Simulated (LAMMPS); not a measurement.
# How 46B₂O₃–32SiO₂–11MgO–11CaO (mol %) glass is made in a simulation

137 atoms are held at 3000 K as a melt and then, over the shaded 90 ps, cooled to 300 K at 30 K/ps at fixed volume, with Guillot and Sator's pair potential (2007) with the boron terms of Wang and co-workers (2018) in LAMMPS; after 10 ps more at zero pressure the cell has 2.36 g/cm³. Dots are single snapshots, and so few atoms make the temperature jump about.

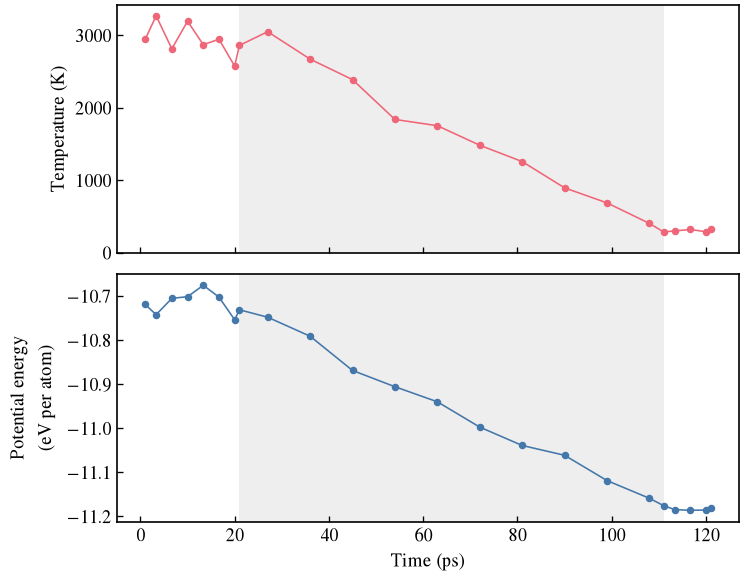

From the melt to the end the potential energy falls by 0.47 eV per atom. Atoms that swing about fixed places lose 3/2 k_B of it for each kelvin, 0.33 eV from the mean 2874 K of the melt to 311 K; the other 0.14 eV goes with the change of structure, and with the wider swings of a melt. 30 K/ps is 3 × 10¹³ K/s, far faster than bulk samples can be quenched.

The run (LAMMPS, preparing the cell, Ca4Mg4Si12B34O83, 137 atoms) took 61 s on 1 thread of Arm Neoverse V2, shared host.
